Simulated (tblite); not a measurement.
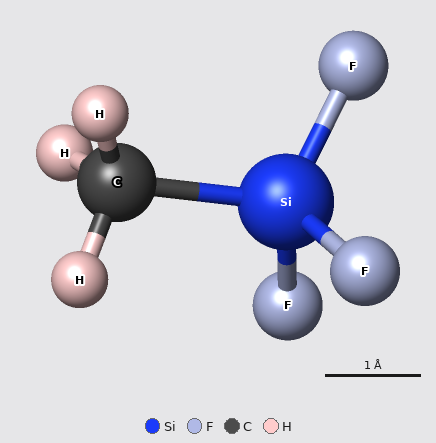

Fig. 1: The structure as given in the input (ball-and-stick view, seen at a tilt). Bond lengths as drawn: C–H 1.08 to 1.14 Å, C–Si 1.84 Å and F–Si 1.66 to 1.71 Å.

# Geometry relaxation of CH3F3Si

The run: geometry relaxation of CH3F3Si, SMILES C[Si](F)(F)F. Method and program: GFN2-xTB geometry optimisation, gas phase (tblite 0.8.0).

**Input**
```
{"job": {"kind": "relax", "xc": "GFN2-xTB", "basis": "xTB"}, "charge": 0, "multiplicity": 1}
Si    -0.840380     0.119539     0.027870
F     -1.415289    -1.276935    -0.783922
F     -1.319611     1.434126    -0.867912
F     -1.491799     0.119346     1.574893
C      0.990960    -0.056922     0.034320
H      1.333991    -0.049130    -1.054167
H      1.494421     0.729931     0.583617
H      1.257031    -1.033670     0.476322
```

The first line tells a small driver script what to run in tblite; the rest is the geometry in Å.

Machine: 1 CPU thread, shared host.

Launch command:
```bash
OMP_NUM_THREADS=1 python <driver script> task.json out
```

**Output**
```
step      E/eV     max force
  0    -537.60185    2.681
  1    -537.89590    1.840
  2    -538.03965    1.807
  3    -538.07954    0.776
  4    -538.10418    0.437
  5    -538.11996    0.584
  6    -538.14015    0.536
  7    -538.15661    0.458
  8    -538.16557    0.245
  9    -538.16975    0.161
 10    -538.17204    0.148
 11    -538.17368    0.118
 12    -538.17454    0.074
 13    -538.17484    0.066
 14    -538.17504    0.067
 15    -538.17545    0.071
 16    -538.17613    0.079
 17    -538.17688    0.064
 18    -538.17724    0.045
 19    -538.17737    0.032
 20    -538.17744    0.031
 21    -538.17752    0.030
 22    -538.17761    0.023
 23    -538.17765    0.017
 24    -538.17767    0.011
 25    -538.17769    0.014
 26    -538.17771    0.012
 27    -538.17772    0.008
```

**Trajectory as extended XYZ (Å, eV, eV/Å), 28 frames, from step=0 to step=27**
```
8
Properties=species:S:1:pos:R:3:forces:R:3 step=0 energy=-537.60185
Si   -0.8404    0.1195    0.0279   -2.1760  -0.7160  -0.3150
F    -1.4153   -1.2769   -0.7839    0.5190   2.2800   1.3120
F    -1.3196    1.4341   -0.8679    0.2550  -1.6430   1.2370
F    -1.4918    0.1193    1.5749    0.6050   0.0970  -2.2700
C     0.9910   -0.0569    0.0343    0.7860  -0.5040  -1.0560
H     1.3340   -0.0491   -1.0542   -0.1740  -0.0060   1.4850
H     1.4944    0.7299    0.5836    0.1200  -0.0540  -0.1100
H     1.2570   -1.0337    0.4763    0.0650   0.5480  -0.2840
8
Properties=species:S:1:pos:R:3:forces:R:3 step=1 energy=-537.89590
Si   -0.8715    0.1093    0.0234   -0.2950  -0.6060  -0.2460
F    -1.4079   -1.2444   -0.7652    0.1350   1.5890   0.9180
F    -1.3160    1.4107   -0.8502   -0.0160  -1.1190   0.8650
F    -1.4832    0.1207    1.5425    0.2500   0.0770  -1.5950
C     1.0022   -0.0641    0.0192   -0.3660   0.0240  -0.1290
H     1.3315   -0.0492   -1.0330    0.1160  -0.0230   0.6110
H     1.4961    0.7292    0.5820    0.0150  -0.1880  -0.2280
H     1.2580   -1.0258    0.4723    0.1620   0.2460  -0.1950
8
Properties=species:S:1:pos:R:3:forces:R:3 step=2 energy=-538.03965
Si   -0.8910    0.0881    0.0146    1.7060   0.5640   0.1890
F    -1.4013   -1.1867   -0.7319   -0.7710  -0.5790  -0.3350
F    -1.3151    1.3699   -0.8189   -0.3820  -0.0890   0.1590
F    -1.4728    0.1235    1.4847   -0.3670   0.0670  -0.0790
C     0.9955   -0.0660    0.0102   -0.6160   0.1920   0.6700
H     1.3340   -0.0499   -1.0077    0.3380  -0.0080  -0.3140
H     1.4972    0.7234    0.5749   -0.0810  -0.1540  -0.2050
H     1.2630   -1.0160    0.4652    0.1720   0.0070  -0.0840
8
Properties=species:S:1:pos:R:3:forces:R:3 step=3 energy=-538.07954
Si   -0.8738    0.0954    0.0171    0.7690  -0.0990  -0.0470
F    -1.4097   -1.1953   -0.7369   -0.4190   0.1400   0.0830
F    -1.3190    1.3703   -0.8183   -0.3210  -0.1280   0.1900
F    -1.4770    0.1241    1.4859   -0.2450   0.0720  -0.2780
C     0.9908   -0.0645    0.0167   -0.1190   0.0800   0.1960
H     1.3372   -0.0499   -1.0113    0.2020  -0.0090   0.0260
H     1.4964    0.7222    0.5732   -0.0200  -0.0620  -0.1140
H     1.2645   -1.0159    0.4645    0.1530   0.0050  -0.0560
8
Properties=species:S:1:pos:R:3:forces:R:3 step=4 energy=-538.10418
Si   -0.8538    0.0947    0.0164    0.0330  -0.1980  -0.0860
F    -1.4217   -1.1893   -0.7334   -0.3030   0.2000   0.1180
F    -1.3273    1.3623   -0.8097   -0.2780  -0.0350   0.1250
F    -1.4826    0.1263    1.4731   -0.2080   0.0700  -0.1930
C     0.9871   -0.0633    0.0217    0.4210  -0.0650  -0.0980
H     1.3429   -0.0502   -1.0082    0.1360  -0.0040   0.1180
H     1.4958    0.7199    0.5692    0.0530   0.0750   0.0140
H     1.2689   -1.0142    0.4620    0.1470  -0.0440   0.0020
8
Properties=species:S:1:pos:R:3:forces:R:3 step=5 energy=-538.11996
Si   -0.8395    0.0917    0.0146   -0.3320  -0.1660  -0.0970
F    -1.4361   -1.1814   -0.7287   -0.2450   0.1340   0.0810
F    -1.3382    1.3549   -0.8005   -0.2300   0.0350   0.0690
F    -1.4901    0.1292    1.4591   -0.1860   0.0630  -0.0750
C     0.9921   -0.0637    0.0237    0.5410  -0.1260  -0.1810
H     1.3498   -0.0504   -1.0038    0.1560  -0.0020   0.0420
H     1.4965    0.7195    0.5666    0.1240   0.1680   0.1070
H     1.2749   -1.0135    0.4601    0.1720  -0.1060   0.0560
8
Properties=species:S:1:pos:R:3:forces:R:3 step=6 energy=-538.14015
Si   -0.8243    0.0859    0.0107   -0.5280  -0.0630  -0.0690
F    -1.4615   -1.1697   -0.7219   -0.1800   0.0060   0.0060
F    -1.3578    1.3457   -0.7868   -0.1420   0.0870   0.0110
F    -1.5046    0.1344    1.4395   -0.1310   0.0470   0.0480
C     1.0071   -0.0664    0.0244    0.3720  -0.1180  -0.1680
H     1.3632   -0.0508   -0.9988    0.2170  -0.0030  -0.1010
H     1.5001    0.7225    0.5652    0.1770   0.1990   0.1670
H     1.2871   -1.0153    0.4588    0.2140  -0.1550   0.1070
8
Properties=species:S:1:pos:R:3:forces:R:3 step=7 energy=-538.15661
Si   -0.8163    0.0799    0.0059   -0.4560   0.0320  -0.0240
F    -1.4897   -1.1601   -0.7161   -0.1170  -0.0880  -0.0500
F    -1.3793    1.3393   -0.7741   -0.0450   0.0900  -0.0220
F    -1.5211    0.1402    1.4228   -0.0550   0.0260   0.1090
C     1.0254   -0.0701    0.0235    0.0630  -0.0500  -0.0790
H     1.3807   -0.0513   -0.9975    0.2470  -0.0070  -0.1580
H     1.5067    0.7285    0.5667    0.1440   0.0950   0.1240
H     1.3029   -1.0201    0.4597    0.2200  -0.0980   0.1000
8
Properties=species:S:1:pos:R:3:forces:R:3 step=8 energy=-538.16557
Si   -0.8182    0.0767    0.0028   -0.2390   0.0540   0.0060
F    -1.5084   -1.1568   -0.7141   -0.0770  -0.1000  -0.0600
F    -1.3927    1.3381   -0.7678    0.0060   0.0690  -0.0290
F    -1.5320    0.1439    1.4163   -0.0050   0.0110   0.1020
C     1.0363   -0.0727    0.0222   -0.1290  -0.0020  -0.0260
H     1.3954   -0.0517   -0.9999    0.2060  -0.0110  -0.0730
H     1.5128    0.7333    0.5695    0.0620  -0.0450   0.0340
H     1.3161   -1.0246    0.4621    0.1760   0.0240   0.0450
8
Properties=species:S:1:pos:R:3:forces:R:3 step=9 energy=-538.16975
Si   -0.8244    0.0761    0.0016   -0.0610   0.0260   0.0100
F    -1.5168   -1.1579   -0.7148   -0.0540  -0.0590  -0.0380
F    -1.3978    1.3402   -0.7668    0.0180   0.0400  -0.0180
F    -1.5364    0.1455    1.4170    0.0160   0.0050   0.0630
C     1.0388   -0.0738    0.0207   -0.1600   0.0110  -0.0130
H     1.4050   -0.0521   -1.0024    0.1360  -0.0110   0.0330
H     1.5164    0.7343    0.5715   -0.0110  -0.1210  -0.0310
H     1.3245   -1.0260    0.4641    0.1150   0.1100  -0.0060
8
Properties=species:S:1:pos:R:3:forces:R:3 step=10 energy=-538.17204
Si   -0.8300    0.0761    0.0012    0.0320  -0.0110  -0.0010
F    -1.5212   -1.1600   -0.7160   -0.0380  -0.0100  -0.0090
F    -1.3993    1.3425   -0.7672    0.0180   0.0150  -0.0040
F    -1.5378    0.1463    1.4195    0.0260   0.0020   0.0240
C     1.0371   -0.0742    0.0193   -0.1140   0.0080  -0.0150
H     1.4119   -0.0525   -1.0030    0.0720  -0.0090   0.0890
H     1.5179    0.7325    0.5722   -0.0560  -0.1260  -0.0540
H     1.3307   -1.0245    0.4651    0.0600   0.1300  -0.0300
8
Properties=species:S:1:pos:R:3:forces:R:3 step=11 energy=-538.17368
Si   -0.8341    0.0759    0.0008    0.0610  -0.0360  -0.0130
F    -1.5252   -1.1613   -0.7169   -0.0260   0.0260   0.0120
F    -1.4002    1.3443   -0.7674    0.0170  -0.0020   0.0060
F    -1.5383    0.1469    1.4214    0.0330   0.0000  -0.0030
C     1.0340   -0.0745    0.0178   -0.0400  -0.0010  -0.0200
H     1.4186   -0.0529   -1.0016    0.0200  -0.0040   0.0890
H     1.5180    0.7289    0.5716   -0.0780  -0.0770  -0.0430
H     1.3365   -1.0209    0.4652    0.0140   0.0950  -0.0280
8
Properties=species:S:1:pos:R:3:forces:R:3 step=12 energy=-538.17454
Si   -0.8352    0.0751    0.0003    0.0390  -0.0350  -0.0170
F    -1.5285   -1.1611   -0.7169   -0.0230   0.0280   0.0140
F    -1.4006    1.3447   -0.7668    0.0190  -0.0060   0.0070
F    -1.5382    0.1474    1.4216    0.0370  -0.0020  -0.0080
C     1.0316   -0.0748    0.0166    0.0100  -0.0090  -0.0190
H     1.4231   -0.0533   -0.9991   -0.0010   0.0000   0.0420
H     1.5167    0.7256    0.5706   -0.0730  -0.0100  -0.0110
H     1.3404   -1.0172    0.4648   -0.0070   0.0320  -0.0080
8
Properties=species:S:1:pos:R:3:forces:R:3 step=13 energy=-538.17484
Si   -0.8344    0.0743   -0.0002    0.0090  -0.0210  -0.0140
F    -1.5305   -1.1603   -0.7165   -0.0270   0.0130   0.0050
F    -1.4006    1.3442   -0.7660    0.0220  -0.0020   0.0030
F    -1.5376    0.1476    1.4209    0.0380  -0.0030  -0.0010
C     1.0310   -0.0751    0.0160    0.0190  -0.0100  -0.0110
H     1.4248   -0.0534   -0.9975    0.0040   0.0020  -0.0010
H     1.5150    0.7244    0.5700   -0.0590   0.0270   0.0110
H     1.3417   -1.0155    0.4644   -0.0060  -0.0070   0.0080
8
Properties=species:S:1:pos:R:3:forces:R:3 step=14 energy=-538.17504
Si   -0.8336    0.0735   -0.0008   -0.0100  -0.0070  -0.0100
F    -1.5322   -1.1596   -0.7162   -0.0300  -0.0020  -0.0030
F    -1.4003    1.3439   -0.7655    0.0240   0.0010  -0.0010
F    -1.5366    0.1477    1.4203    0.0380  -0.0040   0.0050
C     1.0310   -0.0754    0.0156    0.0140  -0.0080  -0.0030
H     1.4258   -0.0534   -0.9966    0.0110   0.0030  -0.0270
H     1.5129    0.7243    0.5698   -0.0460   0.0430   0.0220
H     1.3423   -1.0147    0.4644   -0.0020  -0.0270   0.0170
8
Properties=species:S:1:pos:R:3:forces:R:3 step=15 energy=-538.17545
Si   -0.8324    0.0718   -0.0021   -0.0330   0.0110  -0.0050
F    -1.5362   -1.1583   -0.7157   -0.0360  -0.0240  -0.0160
F    -1.3990    1.3434   -0.7646    0.0250   0.0060  -0.0060
F    -1.5336    0.1477    1.4197    0.0370  -0.0060   0.0150
C     1.0312   -0.0762    0.0146    0.0030  -0.0040   0.0110
H     1.4282   -0.0534   -0.9956    0.0210   0.0050  -0.0570
H     1.5077    0.7250    0.5700   -0.0230   0.0600   0.0320
H     1.3435   -1.0136    0.4647    0.0060  -0.0490   0.0270
8
Properties=species:S:1:pos:R:3:forces:R:3 step=16 energy=-538.17613
Si   -0.8313    0.0687   -0.0046   -0.0520   0.0270   0.0000
F    -1.5441   -1.1569   -0.7154   -0.0400  -0.0430  -0.0280
F    -1.3959    1.3433   -0.7635    0.0230   0.0100  -0.0130
F    -1.5272    0.1476    1.4196    0.0340  -0.0080   0.0210
C     1.0314   -0.0778    0.0128   -0.0110   0.0030   0.0280
H     1.4329   -0.0532   -0.9947    0.0260   0.0080  -0.0740
H     1.4976    0.7271    0.5711    0.0080   0.0660   0.0340
H     1.3459   -1.0124    0.4658    0.0120  -0.0620   0.0320
8
Properties=species:S:1:pos:R:3:forces:R:3 step=17 energy=-538.17688
Si   -0.8313    0.0649   -0.0078   -0.0490   0.0260   0.0000
F    -1.5544   -1.1562   -0.7157   -0.0370  -0.0430  -0.0280
F    -1.3909    1.3439   -0.7631    0.0160   0.0080  -0.0160
F    -1.5180    0.1471    1.4207    0.0270  -0.0110   0.0170
C     1.0314   -0.0797    0.0107   -0.0170   0.0110   0.0370
H     1.4393   -0.0528   -0.9946    0.0160   0.0100  -0.0530
H     1.4843    0.7306    0.5729    0.0340   0.0480   0.0190
H     1.3490   -1.0116    0.4679    0.0110  -0.0500   0.0240
8
Properties=species:S:1:pos:R:3:forces:R:3 step=18 energy=-538.17724
Si   -0.8327    0.0631   -0.0097   -0.0230   0.0080  -0.0050
F    -1.5601   -1.1567   -0.7165   -0.0300  -0.0230  -0.0170
F    -1.3874    1.3449   -0.7636    0.0080   0.0020  -0.0130
F    -1.5121    0.1465    1.4224    0.0190  -0.0110   0.0060
C     1.0311   -0.0805    0.0100   -0.0130   0.0100   0.0280
H     1.4426   -0.0525   -0.9952   -0.0020   0.0100  -0.0090
H     1.4773    0.7332    0.5743    0.0390   0.0220   0.0010
H     1.3506   -1.0117    0.4694    0.0030  -0.0190   0.0090
8
Properties=species:S:1:pos:R:3:forces:R:3 step=19 energy=-538.17737
Si   -0.8338    0.0630   -0.0100   -0.0030  -0.0060  -0.0090
F    -1.5609   -1.1576   -0.7171   -0.0230  -0.0040  -0.0070
F    -1.3864    1.3454   -0.7644    0.0030  -0.0020  -0.0100
F    -1.5105    0.1461    1.4234    0.0140  -0.0100   0.0000
C     1.0307   -0.0804    0.0103   -0.0070   0.0070   0.0160
H     1.4427   -0.0522   -0.9956   -0.0120   0.0080   0.0170
H     1.4770    0.7341    0.5746    0.0300   0.0060  -0.0080
H     1.3505   -1.0122    0.4699   -0.0030   0.0020   0.0000
8
Properties=species:S:1:pos:R:3:forces:R:3 step=20 energy=-538.17744
Si   -0.8344    0.0630   -0.0101    0.0060  -0.0140  -0.0100
F    -1.5611   -1.1581   -0.7176   -0.0170   0.0090   0.0000
F    -1.3861    1.3457   -0.7650    0.0010  -0.0050  -0.0070
F    -1.5101    0.1457    1.4238    0.0110  -0.0100  -0.0040
C     1.0304   -0.0801    0.0109    0.0000   0.0050   0.0070
H     1.4420   -0.0519   -0.9956   -0.0150   0.0060   0.0270
H     1.4783    0.7345    0.5745    0.0190  -0.0040  -0.0100
H     1.3502   -1.0125    0.4700   -0.0060   0.0130  -0.0030
8
Properties=species:S:1:pos:R:3:forces:R:3 step=21 energy=-538.17752
Si   -0.8349    0.0628   -0.0106    0.0110  -0.0170  -0.0080
F    -1.5622   -1.1584   -0.7180   -0.0100   0.0190   0.0060
F    -1.3857    1.3457   -0.7657    0.0000  -0.0080  -0.0060
F    -1.5092    0.1451    1.4241    0.0070  -0.0090  -0.0050
C     1.0302   -0.0796    0.0118    0.0070   0.0040  -0.0020
H     1.4413   -0.0515   -0.9950   -0.0140   0.0030   0.0260
H     1.4798    0.7350    0.5742    0.0070  -0.0120  -0.0090
H     1.3499   -1.0126    0.4701   -0.0070   0.0190  -0.0030
8
Properties=species:S:1:pos:R:3:forces:R:3 step=22 energy=-538.17761
Si   -0.8351    0.0619   -0.0115    0.0110  -0.0110  -0.0020
F    -1.5649   -1.1583   -0.7184   -0.0040   0.0220   0.0070
F    -1.3850    1.3453   -0.7663   -0.0010  -0.0090  -0.0060
F    -1.5073    0.1442    1.4240    0.0020  -0.0090  -0.0020
C     1.0300   -0.0793    0.0127    0.0100   0.0020  -0.0080
H     1.4410   -0.0509   -0.9938   -0.0090   0.0000   0.0130
H     1.4807    0.7357    0.5739   -0.0020  -0.0140  -0.0030
H     1.3499   -1.0123    0.4704   -0.0060   0.0180   0.0020
8
Properties=species:S:1:pos:R:3:forces:R:3 step=23 energy=-538.17765
Si   -0.8349    0.0609   -0.0124    0.0060  -0.0020   0.0030
F    -1.5677   -1.1576   -0.7184   -0.0020   0.0160   0.0040
F    -1.3844    1.3448   -0.7666   -0.0010  -0.0080  -0.0070
F    -1.5055    0.1435    1.4237   -0.0010  -0.0080   0.0020
C     1.0300   -0.0791    0.0130    0.0070   0.0010  -0.0080
H     1.4414   -0.0504   -0.9928   -0.0030  -0.0010  -0.0030
H     1.4802    0.7361    0.5738   -0.0030  -0.0090   0.0040
H     1.3502   -1.0118    0.4708   -0.0020   0.0110   0.0060
8
Properties=species:S:1:pos:R:3:forces:R:3 step=24 energy=-538.17767
Si   -0.8346    0.0603   -0.0128    0.0010   0.0050   0.0060
F    -1.5694   -1.1570   -0.7184   -0.0020   0.0090   0.0000
F    -1.3841    1.3444   -0.7668   -0.0010  -0.0060  -0.0080
F    -1.5045    0.1431    1.4236   -0.0020  -0.0080   0.0050
C     1.0301   -0.0792    0.0129    0.0020   0.0010  -0.0050
H     1.4418   -0.0503   -0.9925    0.0010  -0.0010  -0.0110
H     1.4795    0.7362    0.5739    0.0000  -0.0040   0.0060
H     1.3505   -1.0113    0.4711    0.0000   0.0040   0.0080
8
Properties=species:S:1:pos:R:3:forces:R:3 step=25 energy=-538.17769
Si   -0.8343    0.0601   -0.0130   -0.0020   0.0080   0.0060
F    -1.5705   -1.1564   -0.7183   -0.0030   0.0040  -0.0020
F    -1.3839    1.3441   -0.7670    0.0000  -0.0040  -0.0080
F    -1.5039    0.1426    1.4236   -0.0020  -0.0070   0.0060
C     1.0303   -0.0792    0.0127   -0.0010   0.0010  -0.0020
H     1.4421   -0.0502   -0.9925    0.0030  -0.0010  -0.0140
H     1.4789    0.7362    0.5740    0.0030   0.0010   0.0060
H     1.3507   -1.0108    0.4715    0.0020  -0.0010   0.0070
8
Properties=species:S:1:pos:R:3:forces:R:3 step=26 energy=-538.17771
Si   -0.8341    0.0600   -0.0130   -0.0030   0.0090   0.0050
F    -1.5716   -1.1555   -0.7183   -0.0020  -0.0010  -0.0040
F    -1.3838    1.3435   -0.7677    0.0000  -0.0010  -0.0060
F    -1.5034    0.1419    1.4238   -0.0010  -0.0060   0.0050
C     1.0305   -0.0791    0.0124   -0.0040   0.0000   0.0020
H     1.4423   -0.0502   -0.9927    0.0040  -0.0020  -0.0110
H     1.4787    0.7360    0.5743    0.0040   0.0050   0.0040
H     1.3508   -1.0103    0.4721    0.0030  -0.0050   0.0040
8
Properties=species:S:1:pos:R:3:forces:R:3 step=27 energy=-538.17772
Si   -0.8341    0.0601   -0.0127   -0.0030   0.0070   0.0030
F    -1.5721   -1.1549   -0.7184   -0.0010  -0.0020  -0.0030
F    -1.3837    1.3431   -0.7685    0.0000   0.0000  -0.0040
F    -1.5033    0.1411    1.4242   -0.0010  -0.0040   0.0040
C     1.0306   -0.0789    0.0124   -0.0030   0.0000   0.0040
H     1.4421   -0.0502   -0.9931    0.0030  -0.0020  -0.0040
H     1.4791    0.7359    0.5746    0.0030   0.0060   0.0000
H     1.3507   -1.0100    0.4726    0.0020  -0.0050   0.0000
```

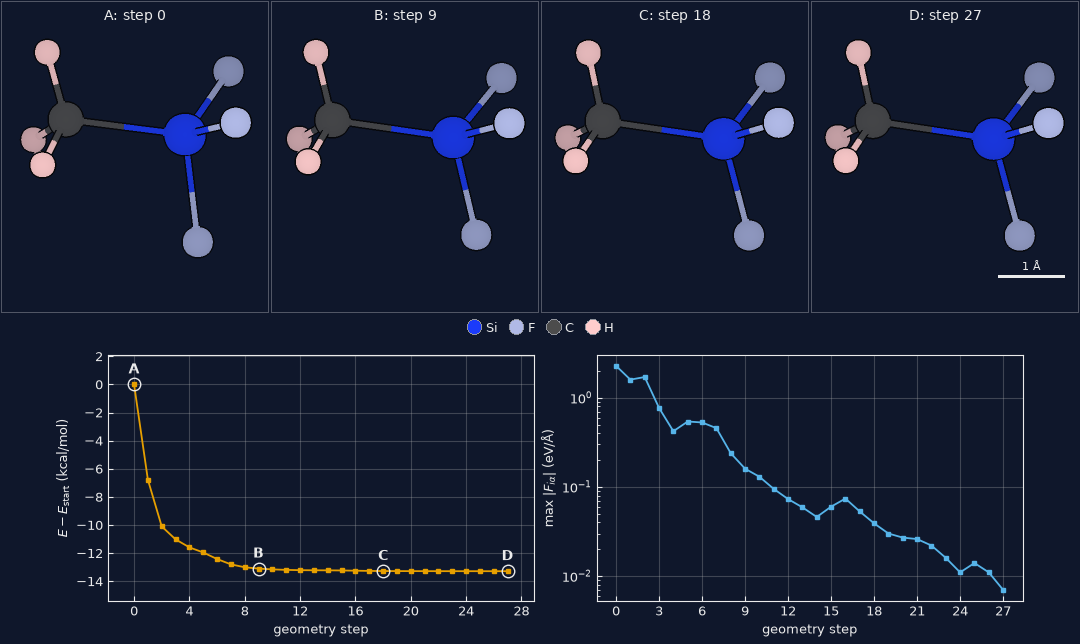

Fig. 2: Frames of the relaxation (ball-and-stick view, seen at a tilt) above the curves, on which the letters mark them (steps are counted from 0).

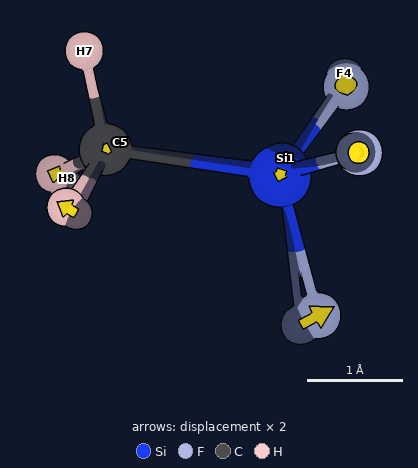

Fig. 3: Start (faint) and end (solid) with the displacements as yellow arrows, magnified 2 times (ball-and-stick view, seen at a tilt). The two geometries are laid on each other by the best rigid fit. The energy falls by 13.3 kcal/mol in 27 geometry steps. The largest force component goes from 2.3 to 0.007 eV/Å. F2 moves most after the best rigid fit: 0.21 Å. Largest moves by element: F 0.21 Å, H 0.12 Å, Si 0.07 Å, C 0.05 Å. Distances before and after: Si1–F2 1.714 → 1.587 Å, Si1–F4 1.679 → 1.587 Å, Si1–F3 1.661 → 1.587 Å, C5–H6 1.141 → 1.087 Å. Among the angles that change: F2–Si1–C5 104.9° → 114.4°, F3–Si1–F4 112.6° → 104.1°, Si1–C5–H6 107.2° → 111.3°. (Atoms are counted from 1 in the order of the input.)

**Key numbers**

```json
{"quantity": "outcome", "value": "converged"}
{"quantity": "total energy", "value": "−538.1777 eV"}
{"quantity": "peak memory", "value": "0.18 GiB"}
```

Time and hardware: the GFN2-xTB geometry optimisation behind this (8 atoms in its input) needed 0.19 s (wall time) on one thread of Intel Xeon 6975P-C. The machine was shared with other jobs, which can slow a run.
